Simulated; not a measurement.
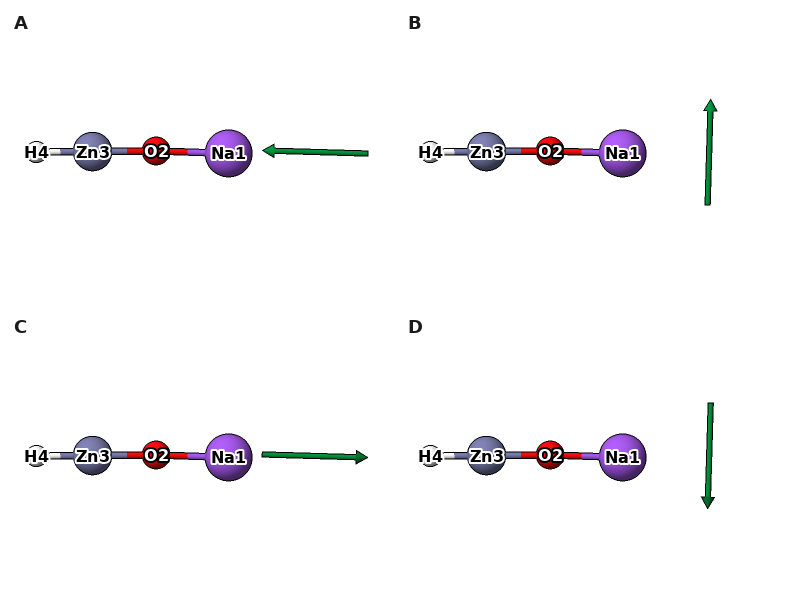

The same molecule four times, each with an arrow. Computed geometry: PBE0-D4/def2-TZVP optimisation. No frequency run is at hand to confirm it as a minimum. Properties computed with RKS PBE0-D4/def2-TZVP.

> Which arrow points along the dipole moment, from the negative to the positive end?

C. The dipole moment is 8.13 D; it points from the side of H4 to the side of Na1 (the outermost atoms at the two ends).

Time and hardware: the PBE0-D4/def2-TZVP relaxation behind this (4 atoms in its input) took 12 s (wall time) on 2 threads of Arm Neoverse V2. The host was shared, and the program was a development build.
